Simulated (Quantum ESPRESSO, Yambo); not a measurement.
# A GW run on BP (honeycomb monolayer) in Yambo, with inputs changed

Aim: change inputs of a GW run on BP (honeycomb monolayer) and see what moves.

Program: Yambo 5.3.0. Level of theory: PBE and many-body steps on it, plane waves. Results are calculated unless marked as measured.

## (1) The structure

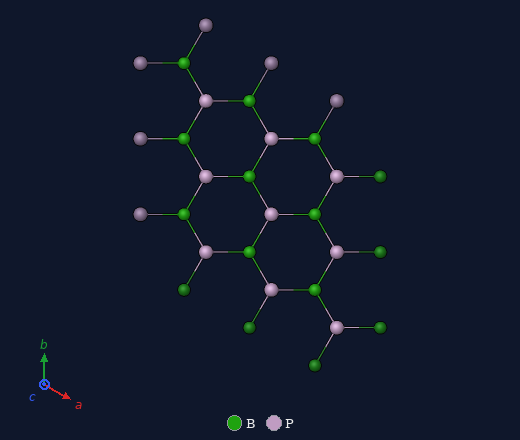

Start, viewed from above; boron green, phosphorus pink. 3×3×1 cells are drawn. Some periodic images of atoms are drawn too.

The cell holds 2 atoms: 1 B and 1 P. Its edges and angles: a = 3.213 Å, b = 3.213 Å, c = 14.000 Å, α = 90.0°, β = 90.0°, γ = 120.0°. Vacuum lies along c.

As a file:

```cif
data_structure
_symmetry_space_group_name_H-M 'P 1'
_symmetry_Int_Tables_number 1
_cell_length_a 3.2130
_cell_length_b 3.2130
_cell_length_c 14.0000
_cell_angle_alpha 90.000
_cell_angle_beta 90.000
_cell_angle_gamma 120.000
_cell_volume 125.16
loop_
_atom_site_label
_atom_site_type_symbol
_atom_site_fract_x
_atom_site_fract_y
_atom_site_fract_z
_atom_site_occupancy
B1 B 0.33333 0.66667 0.50000 1
P2 P 0.66667 0.33333 0.50000 1
```

The structure was relaxed with PBE. The runs that relaxed it are not among those shown.

## (2) Base

This step: Yambo 5.3.0; G0W0 on PBE, plane waves, norm-conserving pseudopotentials.

Now the one-shot GW correction: screening in the RPA, then the self-energy of the levels asked for.

The input, gw2.in:

```
HF_and_locXC
gw0
dyson
ppa
em1d
rim_cut
rim_w
RandQpts= 3000000
RandGvec= 100 RL
CUTGeo= "slab z"
RandGvecW= 9 RL
EXXRLvcs= 68 Ry
VXCRLvcs= 272 Ry
Chimod= "HARTREE"
% BndsRnXp
 1 | 81 |
%
NGsBlkXp= 9.5 Ry
% LongDrXp
 1 | 1 | 0 |
%
% GbndRnge
 1 | 81 |
%
DysSolver= "n"
ExtendOut
PPAPntXp= 27.21138 eV
% QPkrange
 19 | 19 | 3 | 6 |
 1 | 1 | 3 | 6 |
%
```

Run with:

```bash
$ OMP_NUM_THREADS=1 mpirun -n 4 yambo -F gw2.in -J gw2 -C gw2 > gw2.log
```

Log:

```text
 Yambo, version 5.3.0

 [02] CORE Variables Setup
 =========================

  [... cell, symmetries and grids as in the set-up ...]

  [02.05] Energies & Occupations
  ==============================

  [X] === General ===
  [X] Electronic Temperature                        :  0.000000  0.000000 [eV K]
  [X] Bosonic    Temperature                        :  0.000000  0.000000 [eV K]
  [X] Finite Temperature mode                       : no
  [X] El. density                                   :  0.63917E+23 [cm-3]
  [X] Fermi Level                                   : -2.490659 [eV]

  [X] === Gaps and Widths ===
  [X] Conduction Band Min                           :  0.898579 [eV]
  [X] Valence Band Max                              :  0.000000 [eV]
  [X] Filled Bands                                  :   4
  [X] Empty Bands                                   :    5  170
  [X] Direct Gap                                    :  0.898579 [eV]
  [X] Direct Gap localized at k                     :  19
  [X] Indirect Gap                                  :  0.898579 [eV]
  [X] Indirect Gap between kpts                     :  19  19
  [X] Last valence band width                       :  2.917401 [eV]
  [X] 1st conduction band width                     :  3.651641 [eV]

 [03] Transferred momenta grid and indexing
 ==========================================

 IBZ Q-points                                      :  19
 BZ  Q-points                                      :  144

 K/Q-points units:
 rlu = crystal or reduced units; cc = cartesian coordinates; iku = interal k-units

 Q [ 1]         [rlu]:  0.000000  0.000000  0.000000
 Q [ 2]         [rlu]: -0.62780E-18  0.83333E-01   0.0000
 Q [ 3]         [rlu]: -0.12556E-17  0.16667       0.0000
 Q [ 4]         [rlu]: -0.18834E-17  0.25000       0.0000
 Q [ 5]         [rlu]: -0.25112E-17  0.33333       0.0000
 Q [ 6]         [rlu]: -0.31390E-17  0.41667       0.0000
 Q [ 7]         [rlu]:  0.37668E-17 -0.50000       0.0000
 Q [ 8]         [rlu]:  0.083333  0.083333  0.000000
 Q [ 9]         [rlu]:  0.083333  0.166667  0.000000
 Q [10]         [rlu]:  0.083333  0.250000  0.000000
     [... 7 further rows ...]
 Q [18]         [rlu]:  0.250000  0.333333  0.000000
 Q [19]         [rlu]:  0.333333  0.333333  0.000000

 [04] Coloumb potential Random Integration (RIM)
 ===============================================

 Performing RIM of v_slab

  [04.01] RIM initialization
  ==========================

  * Diagonal components only detected *

  8 x (sBL volume)        :  0.016315 [a.u.]
  sBZ random points       :  3000000
  Points outside the sBZ  :  24001124
  RL volume               :  0.293675 [a.u.]
  Integrated volume       :  0.293661 [a.u.]

  [04.02] RIM integrals
  =====================

  Gamma point sphere radius             :  0.023381 [a.u.]
  Points outside the sphere             :  2398760
  [Int_sBZ(q=0) 1/q^2]*(Vol_sBZ)^(-1/3) =:  6.912708
                                 should be <:  7.795600

  Summary of Coulomb integrals for non-metallic bands |Q|[au] RIM/Bare

  Q [1] 0.100000E-4 0.886745 * Q [2] 0.099577 0.785437
  Q [8] 0.172473 0.925976 * Q [3] 0.199155 0.951578
  Q [9] 0.263457 0.985185 * Q [4] 0.298732 0.993833
  Q [13] 0.344946 0.999913 * Q [10] 0.359031 1.000986
  Q [5] 0.398309 1.002882 * Q [14] 0.434047 1.003669
  Q [11] 0.456321 1.003866 * Q [6] 0.497887 1.003917
  Q [17] 0.517419 1.003867 * Q [15] 0.526914 1.003811
  Q [12] 0.554423 1.003640 * Q [7] 0.597464 1.003522
  Q [18] 0.605705 1.003277 * Q [16] 0.621860 1.003148
  Q [19] 0.689892 1.002667
  Non-periodic chartesian directions : none
  Optical renormalization            :  26.45617 [au]
  Polarizability dimension           : length

 [05] Coloumb potential CutOffslab
 =================================

 Cut directionsZ
 Slab Cutoff:Z
 Symmetry test passed : yes

 [06] Dipoles
 ============

  [06.01] Setup: observables and procedures
  =========================================

 [07] Dynamic Dielectric Matrix (PPA)
 ====================================

[...]
<3|nlXC|3> = -16.45009 -0.11291E-16 <3|lXC|3> = -12.01368  0.27099E-30
 <4|nlXC|4> = -11.73466  0.39986E-17 <4|lXC|4> = -10.93654  0.35403E-16
 <5|nlXC|5> = -7.450331 -0.11739E-17 <5|lXC|5> = -10.58602  0.47204E-16
 <6|nlXC|6> = -3.305105  0.33346E-18 <6|lXC|6> = -7.644392 -0.94408E-16

  [08.01] Hartree-Fock occupations report
  =======================================

  [Hartree-Fock] === General ===
  [Hartree-Fock] Electronic Temperature             :  0.000000  0.000000 [eV K]
  [Hartree-Fock] Bosonic    Temperature             :  0.000000  0.000000 [eV K]
  [Hartree-Fock] Finite Temperature mode            : no
  [Hartree-Fock] El. density                        :  0.63917E+23 [cm-3]
  [Hartree-Fock] Fermi Level                        : -2.490659 [eV]

  [Hartree-Fock] === Gaps and Widths ===
  [Hartree-Fock] Conduction Band Min                :  1.352790 [eV]
  [Hartree-Fock] Valence Band Max                   : -0.491525 [eV]
  [Hartree-Fock] Filled Bands                       :   4
  [Hartree-Fock] Empty Bands                        :    5  170
  [Hartree-Fock] Direct Gap                         :  1.844315 [eV]
  [Hartree-Fock] Direct Gap localized at k          :  18
  [Hartree-Fock] Indirect Gap                       :  1.844315 [eV]
  [Hartree-Fock] Indirect Gap between kpts          :  18  18
  [Hartree-Fock] Last valence band width            :  3.864710 [eV]
  [Hartree-Fock] 1st conduction band width          :  4.911260 [eV]

 [09] Dyson equation: Newton solver
 ==================================

  [09.01] RIM-W interpolation
  ===========================

  [WARNING] RIM-W works only for 2D semiconductors with slab cutoff
  Found compatible q grid: 2D
  q_min[ 1 ]:  0.83333E-01  0.73391E-12   0.0000     [rlu]
   0.083333  0.041667  0.000000 [iku]
  q_min[ 2 ]:  0.62780E-18  0.83333E-01   0.0000     [rlu]
   0.62780E-18  0.83333E-01   0.0000     [iku]
  G-vectors :   9
  G-vectors loaded:   63
  Number of interpolated frequencies:  2

  Evaluating coefficients q = 0
  Evaluating coefficients q = 0

  [09.02] RIM-W integrals
  =======================

  8 x (sBL volume)        :  0.016315 [a.u.]
  sBZ random points       :  3000000
  Points outside the sBZ  :  24001124
  RL volume               :  0.293675 [a.u.]
  Integrated volume       :  0.293661 [a.u.]

  [09.03] RIM integrals
  =====================

  Comparison between head Wc = W - v averages: < Wc > [au] RIM-W/RIM

   < -Wc [Q = 1] > 0.194993E-1 0.292219E-4 * < -Wc [Q = 2] > 0.004502 0.004433
   < -Wc [Q = 3] > 0.001052 0.001038 * < -Wc [Q = 4] > 0.385822E-3 0.382135E-3
   < -Wc [Q = 5] > 0.179865E-3 0.178712E-3 * < -Wc [Q = 6] > 0.973830E-4 0.969364E-4
   < -Wc [Q = 7] > 0.582065E-4 0.579974E-4 * < -Wc [Q = 8] > 0.001462 0.001439
   < -Wc [Q = 9] > 0.529887E-3 0.523897E-3 * < -Wc [Q = 10] > 0.237071E-3 0.235311E-3
   < -Wc [Q = 11] > 0.123911E-3 0.123287E-3 * < -Wc [Q = 12] > 0.720611E-4 0.717923E-4
   < -Wc [Q = 13] > 0.262510E-3 0.260320E-3 * < -Wc [Q = 14] > 0.141492E-3 0.140689E-3
   < -Wc [Q = 15] > 0.830903E-4 0.827680E-4 * < -Wc [Q = 16] > 0.521651E-4 0.520199E-4
   < -Wc [Q = 17] > 0.871932E-4 0.868237E-4 * < -Wc [Q = 18] > 0.562307E-4 0.560675E-4
   < -Wc [Q = 19] > 0.388686E-4 0.387883E-4

  Comparison between head Wc = W - v averages: < Wc > [au] RIM-W/RIM

   < -Wc [G = 1,G`=0] > 0.194993E-1 0.292219E-4 * < -Wc [G = 2,G`=0] >-0.776078E-3  0.00000
   < -Wc [G = 3,G`=0] >-0.776078E-3  0.00000 * < -Wc [G = 4,G`=0] > 0.320197E-4  0.00000
   < -Wc [G = 5,G`=0] > 0.320197E-4  0.00000 * < -Wc [G = 6,G`=0] >-0.131354E-4  0.00000
   < -Wc [G = 7,G`=0] >-0.131354E-4  0.00000 * < -Wc [G = 8,G`=0] >-0.213310E-5  0.00000
   < -Wc [G = 9,G`=0] >-0.213310E-5  0.00000

 [10] G0W0 (W PPA)
 =================

 [  GW  ] Bands range     :    1   81
 [GW/PPA] G damping       :  0.100000 [eV]

 QP @ state[ 1 ] K range:  1  1
 QP @ state[ 1 ] b range:   3   6
 QP @ state[ 2 ] K range:  19  19
 QP @ state[ 2 ] b range:   3   6

  Sc/G bands                                       :    1   81
  Sc/G damping                                     :  0.100000 ev
  Sc bands terminator                              : no
  Sx RL components                                 :   7923

  QP @ state[ 1 ] K range                          :  1  1
  QP @ state[ 1 ] b range                          :   3   6
  QP @ state[ 2 ] K range                          :  19  19
  QP @ state[ 2 ] b range                          :   3   6
  GF energies kind                                 : Perdew, Burke & Ernzerhof(X)+Perdew, Burke & Ernzerhof(C)
  GF WF`s kind                                     : Perdew, Burke & Ernzerhof(X)+Perdew, Burke & Ernzerhof(C)
  Xs energies kind                                 : Perdew, Burke & Ernzerhof(X)+Perdew, Burke & Ernzerhof(C)
  Xs WF`s kind                                     : Perdew, Burke & Ernzerhof(X)+Perdew, Burke & Ernzerhof(C)

 [14] Game Over & Game summary
```

Elapsed: 8.7 min, on 4 MPI ranks of Arm Neoverse V1, shared host; peak memory 2.3 GiB.

This step gave:

* G0W0 gap on the points computed: 1.929 eV
* starting gap on the mesh: 0.8986 eV
* k of the valence top: 0.3333, 0.3333, 0
* k of the conduction bottom: 0.3333, 0.3333, 0
* least direct G0W0 gap on the computed points: 1.929 eV
* Z at the valence top: 0.7328
* Z at the conduction bottom: 0.7348

The gap on the mesh goes from 0.90 eV to 1.93 eV, a correction of +1.03 eV.

## (3) Scissors in G

gw7.in, as its differences from gw2.in of step 2:

```diff
@@ -31 +31,4 @@
 %
+% GfnQP_E
+ 0.5 | 1.0 | 1.0 |
+%
```

Run with:

```bash
$ OMP_NUM_THREADS=1 mpirun -n 4 yambo -F gw7.in -J gw7,gw2_W -C gw7 > gw7.log
```

Log:

```text
 Yambo, version 5.3.0

 [02] CORE Variables Setup
 =========================

  [... cell, symmetries and grids as in the set-up ...]

  [02.05] Energies & Occupations
  ==============================

  [X] === General ===
  [X] Electronic Temperature                        :  0.000000  0.000000 [eV K]
  [X] Bosonic    Temperature                        :  0.000000  0.000000 [eV K]
  [X] Finite Temperature mode                       : no
  [X] El. density                                   :  0.63917E+23 [cm-3]
  [X] Fermi Level                                   : -2.490659 [eV]

  [X] === Gaps and Widths ===
  [X] Conduction Band Min                           :  0.898579 [eV]
  [X] Valence Band Max                              :  0.000000 [eV]
  [X] Filled Bands                                  :   4
  [X] Empty Bands                                   :    5  170
  [X] Direct Gap                                    :  0.898579 [eV]
  [X] Direct Gap localized at k                     :  19
  [X] Indirect Gap                                  :  0.898579 [eV]
  [X] Indirect Gap between kpts                     :  19  19
  [X] Last valence band width                       :  2.917401 [eV]
  [X] 1st conduction band width                     :  3.651641 [eV]

 [03] Transferred momenta grid and indexing
 ==========================================

 IBZ Q-points                                      :  19
 BZ  Q-points                                      :  144

 K/Q-points units:
 rlu = crystal or reduced units; cc = cartesian coordinates; iku = interal k-units

 Q [ 1]         [rlu]:  0.000000  0.000000  0.000000
 Q [ 2]         [rlu]: -0.62780E-18  0.83333E-01   0.0000
 Q [ 3]         [rlu]: -0.12556E-17  0.16667       0.0000
[...]
[G+QP] Direct Gap localized at k                  :  19
  [G+QP] Indirect Gap                               :  1.398579 [eV]
  [G+QP] Indirect Gap between kpts                  :  19  19
  [G+QP] Last valence band width                    :  2.917401 [eV]
  [G+QP] 1st conduction band width                  :  3.651641 [eV]

  [coarse-grid] Minimum Bare Gap        [ev]:  0.898579
  [coarse-grid] Minimum Gap Correction  [ev]:  0.500000

  Eqp @ K [ 1]
  -13.68553  -4.13792  -1.66563  -1.66563   4.25799   5.15617   5.15617   5.57502
  Eqp @ K [ 2]
  -13.58011  -4.02343  -2.20132  -1.86936   4.37543   4.96505   5.58427   5.70564
  Eqp @ K [ 3]
  -13.26674  -3.68269  -3.46215  -2.34035   4.45010   4.85811   6.09327   6.61123
[...]
Eqp @ K [ 8]
  -13.37066  -3.79575  -3.01877  -2.29364   4.59452   4.98773   5.93216   5.96574
  Eqp @ K [ 9]
  -12.95812  -4.29123  -3.34636  -2.91740   4.68240   5.23524   6.23839   6.50566

 [07] Dipoles
 ============

  [07.01] Setup: observables and procedures
  =========================================

 [08] Dynamic Dielectric Matrix (PPA)
 ====================================

  Sc/G bands                                       :    1   81
  Sc/G damping                                     :  0.100000 ev
  Sc bands terminator                              : no
  Sx RL components                                 :   7923

  QP @ state[ 1 ] K range                          :  1  1
  QP @ state[ 1 ] b range                          :   3   6
  QP @ state[ 2 ] K range                          :  19  19
  QP @ state[ 2 ] b range                          :   3   6
  GF energies kind                                 : Perdew, Burke & Ernzerhof(X)+Perdew, Burke & Ernzerhof(C)+ user defined corrections @E
  GF WF`s kind                                     : Perdew, Burke & Ernzerhof(X)+Perdew, Burke & Ernzerhof(C)
  Xs energies kind                                 : Perdew, Burke & Ernzerhof(X)+Perdew, Burke & Ernzerhof(C)
  Xs WF`s kind                                     : Perdew, Burke & Ernzerhof(X)+Perdew, Burke & Ernzerhof(C)

 [15] Game Over & Game summary
```

The job ended after 2.8 min (4 MPI ranks; peak memory 2.2 GiB; 11 min of CPU time).

Numbers from this step:

```yaml
g0w0_gap_on_the_points_computed: 1.993 eV
starting_gap_on_the_mesh: 0.8986 eV
k_of_the_valence_top: 0.3333, 0.3333, 0
k_of_the_conduction_bottom: 0.3333, 0.3333, 0
least_direct_g0w0_gap_on_the_computed_points: 1.993 eV
z_at_the_valence_top: 0.7359
z_at_the_conduction_bottom: 0.7500
```

The program's own table gives 2.118 eV, which is too large where the input levels are shifted: this version takes Σc at the unshifted level E₀, yet steps from the shifted one. The value above is the Newton step from E₀, E₀ + Z(Σc + Σx − Vxc), rebuilt from the printed columns.

## (4) A database that isn't there

gw8.in, as its differences from gw7.in of step 3:

```diff
@@ -31,4 +31,2 @@
 %
-% GfnQP_E
- 0.5 | 1.0 | 1.0 |
-%
+GfnQPdb= "E < ./none/ndb.QP"
```

Run with:

```bash
$ OMP_NUM_THREADS=1 mpirun -n 4 yambo -F gw8.in -J gw8,gw2_W -C gw8 > gw8.log
```

Log:

```text
 Yambo, version 5.3.0

 [02] CORE Variables Setup
 =========================

  [... cell, symmetries and grids as in the set-up ...]

  [02.05] Energies & Occupations
  ==============================

  [X] === General ===
  [X] Electronic Temperature                        :  0.000000  0.000000 [eV K]
  [X] Bosonic    Temperature                        :  0.000000  0.000000 [eV K]
  [X] Finite Temperature mode                       : no
  [X] El. density                                   :  0.63917E+23 [cm-3]
  [X] Fermi Level                                   : -2.490659 [eV]

  [X] === Gaps and Widths ===
  [X] Conduction Band Min                           :  0.898579 [eV]
  [X] Valence Band Max                              :  0.000000 [eV]
  [X] Filled Bands                                  :   4
  [X] Empty Bands                                   :    5  170
  [X] Direct Gap                                    :  0.898579 [eV]
  [X] Direct Gap localized at k                     :  19
  [X] Indirect Gap                                  :  0.898579 [eV]
  [X] Indirect Gap between kpts                     :  19  19
  [X] Last valence band width                       :  2.917401 [eV]
  [X] 1st conduction band width                     :  3.651641 [eV]

 [03] Transferred momenta grid and indexing
 ==========================================

 IBZ Q-points                                      :  19
 BZ  Q-points                                      :  144

 K/Q-points units:
 rlu = crystal or reduced units; cc = cartesian coordinates; iku = interal k-units

 Q [ 1]         [rlu]:  0.000000  0.000000  0.000000
 Q [ 2]         [rlu]: -0.62780E-18  0.83333E-01   0.0000
 Q [ 3]         [rlu]: -0.12556E-17  0.16667       0.0000
[...]
Q [ 9]         [rlu]:  0.083333  0.166667  0.000000
 Q [10]         [rlu]:  0.083333  0.250000  0.000000
     [... 7 further rows ...]
 Q [18]         [rlu]:  0.250000  0.333333  0.000000
 Q [19]         [rlu]:  0.333333  0.333333  0.000000

 [04] Coloumb potential Random Integration (RIM)
 ===============================================

 Summary of Coulomb integrals for non-metallic bands |Q|[au] RIM/Bare

 Q [1] 0.100000E-4 0.886745 * Q [2] 0.099577 0.785437
 Q [8] 0.172473 0.925976 * Q [3] 0.199155 0.951578
 Q [9] 0.263457 0.985185 * Q [4] 0.298732 0.993833
[...]
Q [12] 0.554423 1.003640 * Q [7] 0.597464 1.003522
 Q [18] 0.605705 1.003277 * Q [16] 0.621860 1.003148
 Q [19] 0.689892 1.002667
 Non-periodic chartesian directions : none
 Optical renormalization            :  26.45617 [au]
 Polarizability dimension           : length

 [05] Coloumb potential CutOff slab z
 ====================================

 [06] External/Internal QP corrections
 =====================================

 [07] Dipoles
 ============

  [07.01] Setup: observables and procedures
  =========================================

 [08] Dynamic Dielectric Matrix (PPA)
 ====================================

  Sc/G bands                                       :    1   81
  Sc/G damping                                     :  0.100000 ev
  Sc bands terminator                              : no
  Sx RL components                                 :   7923

  QP @ state[ 1 ] K range                          :  1  1
  QP @ state[ 1 ] b range                          :   3   6
  QP @ state[ 2 ] K range                          :  19  19
  QP @ state[ 2 ] b range                          :   3   6
  GF energies kind                                 : Perdew, Burke & Ernzerhof(X)+Perdew, Burke & Ernzerhof(C)
  GF WF`s kind                                     : Perdew, Burke & Ernzerhof(X)+Perdew, Burke & Ernzerhof(C)
  Xs energies kind                                 : Perdew, Burke & Ernzerhof(X)+Perdew, Burke & Ernzerhof(C)
  Xs WF`s kind                                     : Perdew, Burke & Ernzerhof(X)+Perdew, Burke & Ernzerhof(C)

 [15] Game Over & Game summary
```

Wall time 2.8 min (4 MPI ranks); peak memory 2.2 GiB.

The run ended normally, though the input holds a fault or crude settings.

The fault put into this input: a database that isn't there. It printed a gap of 1.93 eV, the value of the sound run: the program fell back on what its files hold, so an unchanged gap is no proof of convergence.

## (5) Side by side

Times are wall times on 4 MPI ranks of Arm Neoverse V1, shared host, good to a factor of about two.

| run | mesh | bands | screening cutoff (eV) | DFT gap (eV) | gap on the mesh (eV) | direct (eV) | time |
| --- | --- | --- | --- | --- | --- | --- | --- |
| base | 12×12×1 | 81 | 129.3 | 0.899 | 1.929 | 1.929 | 8.7 min |
| scissors in G | 12×12×1 | 81 | 129.3 | 0.899 | 1.993 | 1.993 | 2.8 min |

## (6) Summary of results

| Item | Value |
| --- | --- |
| base | 1.929 eV |
| scissors in G | 1.993 eV |
| known limits | not at the basis limit |

What this shows: Scissors in G: +0.064 eV against base (keys changed: GfnQP_E). Bands and cutoff are finite, so the gap is not at the basis limit. The miss can reach some tenths of an eV and take either sign; the mesh is an error of its own. In the G0W0 runs levels were corrected at 2 k points alone, so a gap called «on the mesh» is the least over those, and an edge elsewhere would be missed.

[Paths, hosts, dates, memory and timing lines, banners, echoed tables and standing remarks are left out of the program output.]

[Logs are printed without paths, hosts, clocks, repeated set-up lines and the standing remarks that a program may print on its own settings, such as how far it seeks lower states.]

[Runs of the session that timed out or met a known fault of the program may be left out.]

[Hosts, paths, dates, database ids (printed as entryN), source tags and the programs' standing remarks are cut or masked in the printed files.]

[This study's Quantum ESPRESSO runs used version 7.5.]
